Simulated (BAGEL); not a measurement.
# FCI/STO-3G (density fitting with cc-pvqz-jkfit) run of SiNH2Cl (SMILES N[Si]Cl)

Aim: the vertical singlet–triplet gap of SiNH2Cl at FCI/STO-3G (density fitting with cc-pvqz-jkfit), from 2 runs. 

Program for the calculation: BAGEL 1.2.2.

## (1) The molecule

SiNH2Cl: 5 atoms, total charge 0, spin state singlet. SMILES: `N[Si]Cl`. Geometry: relaxed at PBE0-D4/def2-TZVP. This is one conformer, not always the lowest.

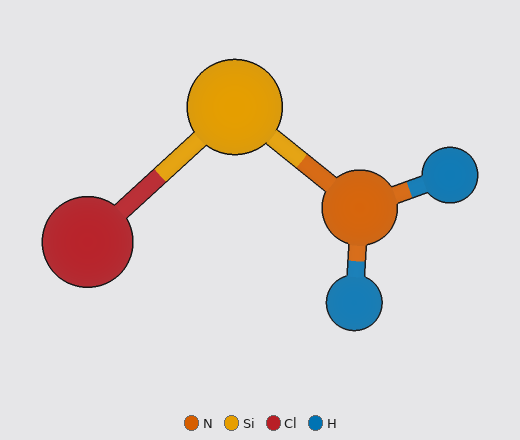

Viewed from a chosen angle; nitrogen orange, silicon amber, chlorine red, hydrogen blue.

## (2) The energy at FCI/STO-3G (density fitting with cc-pvqz-jkfit)

Input file fci.json:

```json
{ "bagel" : [

{
  "title" : "molecule",
  "basis" : "sto-3g",
  "df_basis" : "cc-pvqz-jkfit",
  "angstrom" : "true",
  "geometry" : [
    { "atom" : "N", "xyz" : [   -0.148200,    0.583400,   -0.233900 ] },
    { "atom" : "Si", "xyz" : [   -0.116200,   -0.341800,    1.192600 ] },
    { "atom" : "Cl", "xyz" : [    0.649000,   -2.124500,    0.377300 ] },
    { "atom" : "H", "xyz" : [   -0.473300,    1.538600,   -0.227400 ] },
    { "atom" : "H", "xyz" : [    0.138600,    0.270600,   -1.150000 ] }
  ]
},
{ "title" : "hf" },
{ "title" : "fci", "nstate" : 1, "ncore" : 11 }

]}
```

Command:

```sh
$ BAGEL_NUM_THREADS=1 BAGEL fci.json > fci.out
```

Output:

```text
* using 1 threads per process

  ===============================================================
  ===============================================================

  *** Geometry ***

  { "atom" : "N", "xyz" : [     -0.280057,      1.102466,     -0.442007 ] },
  { "atom" : "Si", "xyz" : [     -0.219586,     -0.645908,      2.253687 ] },
  { "atom" : "Cl", "xyz" : [      1.226432,     -4.014723,      0.712994 ] },
  { "atom" : "H", "xyz" : [     -0.894407,      2.907533,     -0.429724 ] },
  { "atom" : "H", "xyz" : [      0.261916,      0.511360,     -2.173185 ] },

  Number of auxiliary basis functions:      504

  Since a DF basis is specified, we compute 2- and 3-index integrals:
    o Being stored without compression. Storage requirement is 0.003 GB

  Number of basis functions:       25
  Number of electrons      :       40

    * METHOD: MOLECULE                             0.17

  *** RHF ***

  === Nuclear Repulsion ===
   131.3903187992

      * DIIS with orbital gradients will be used.

  === RHF iteration (sto-3g) ===
      0       -795.10304043          0.01105489           0.02
      1       -795.13761198          0.00393204           0.02
      2       -795.14088209          0.00081116           0.02
[... 7 lines of this table left out ...]
     10       -795.14119985          0.00000000           0.02
    * SCF iteration converged.

    * Permanent dipole moment:
           (    0.484316,    -1.390678,    -0.065170) a.u.

    * METHOD: HF                                   0.25

  ---------------------------
        FCI calculation
  ---------------------------

  Performs exactly the same way as Knowles & Handy 1984 CPL

  o alpha-beta strings
      length:          4004
  o size of the space
      determinant space:  4008004
      spin-adapted space: 1002001

  o single displacement lists (alpha)
      length:        108108
  o single displacement lists (beta)
      length:        108108

     guess   0:   closed 111111111.....       open ..............

  === FCI iteration ===

      0  0      -795.14119985     2.12e-04      8.46
      1  0      -795.23425491     9.34e-05      8.41
      2  0      -795.24716323     4.32e-05      8.44
[... 14 lines of this table left out ...]
     17  0 *    -795.25070048     9.60e-11      7.90

     * ci vector, state   0, <S^2> = -0.0000
       222222222.....     0.9545805987
       22222222.2....    -0.0733036557
       22222222..2...    -0.0666369446
       22222b222a....     0.0576009518
       22222a222b....     0.0576009518
       222.22222....2    -0.0565484093

    * METHOD: FCI                                154.69

  ===============================================================
```

Wall time 2.6 min (1 thread of Arm Neoverse V2, shared host); peak memory 7.5 GiB.

## (3) The triplet

Input file input.json:

```json
{ "bagel": [

{
  "title": "molecule",
  "basis": "sto-3g",
  "df_basis": "cc-pvqz-jkfit",
  "angstrom": true,
  "geometry": [
    { "atom": "N", "xyz": [   -0.148200,    0.583400,   -0.233900 ] },
    { "atom": "Si", "xyz": [   -0.116200,   -0.341800,    1.192600 ] },
    { "atom": "Cl", "xyz": [    0.649000,   -2.124500,    0.377300 ] },
    { "atom": "H", "xyz": [   -0.473300,    1.538600,   -0.227400 ] },
    { "atom": "H", "xyz": [    0.138600,    0.270600,   -1.150000 ] }
  ]
},
{ "title": "hf" },
{ "title": "fci", "nstate": 1, "ncore": 11, "nspin": 2 }

]}
```

Command:

```sh
$ BAGEL_NUM_THREADS=1 BAGEL input.json > input.out
```

Output:

```text
* using 1 threads per process

  ===============================================================
  ===============================================================

  *** Geometry ***

  { "atom" : "N", "xyz" : [     -0.280057,      1.102466,     -0.442007 ] },
  { "atom" : "Si", "xyz" : [     -0.219586,     -0.645908,      2.253687 ] },
  { "atom" : "Cl", "xyz" : [      1.226432,     -4.014723,      0.712994 ] },
  { "atom" : "H", "xyz" : [     -0.894407,      2.907533,     -0.429724 ] },
  { "atom" : "H", "xyz" : [      0.261916,      0.511360,     -2.173185 ] },

  Number of auxiliary basis functions:      504

  Since a DF basis is specified, we compute 2- and 3-index integrals:
    o Being stored without compression. Storage requirement is 0.003 GB

  Number of basis functions:       25
  Number of electrons      :       40

    * METHOD: MOLECULE                             0.17

  *** RHF ***

  === Nuclear Repulsion ===
   131.3903187992

      * DIIS with orbital gradients will be used.

  === RHF iteration (sto-3g) ===
      0       -795.10304043          0.01105489           0.02
      1       -795.13761198          0.00393204           0.02
      2       -795.14088209          0.00081116           0.02
[... 7 lines of this table left out ...]
     10       -795.14119985          0.00000000           0.02
    * SCF iteration converged.

    * Permanent dipole moment:
           (    0.484316,    -1.390678,    -0.065170) a.u.

    * METHOD: HF                                   0.25

  ---------------------------
        FCI calculation
  ---------------------------

  Performs exactly the same way as Knowles & Handy 1984 CPL

  o alpha-beta strings
      length:          4004
  o size of the space
      determinant space:  3006003
      spin-adapted space: 1756755

  o single displacement lists (alpha)
      length:         50050
  o single displacement lists (beta)
      length:        168168

     guess   0:   closed 11111111......       open ........11....

  === FCI iteration ===

      0  0      -795.00270179     2.36e-04      6.47
      1  0      -795.09008286     1.10e-04      6.41
      2  0      -795.10642896     4.63e-05      6.50
[... 16 lines of this table left out ...]
     19  0 *    -795.10956013     8.98e-11      6.61

     * ci vector, state   0, <S^2> = 2.0000
       22222222aa....    -0.9439841794
       2222a2222a....    -0.1843226742
       222222a22a....     0.0971378601
       22a222222a....    -0.0868316257
       222.2222aa...2     0.0560993313

    * METHOD: FCI                                140.71

  ===============================================================
```

It took 2.4 min on 1 thread of Arm Neoverse V2, shared host; peak memory 5.8 GiB.

## (4) Results

Level: FCI/STO-3G (density fitting with cc-pvqz-jkfit), 11 core orbitals frozen.

| quantity | value |
| --- | --- |
| singlet: total energy | -795.25070 Eh |
| triplet: total energy | -795.10956 Eh |
| vertical energy of the triplet above the singlet | 3.841 eV |

In words: At this shape the triplet lies 3.84 eV (371 kJ/mol) above the singlet. In a minimal basis such a difference can be off by several eV, whatever the method.
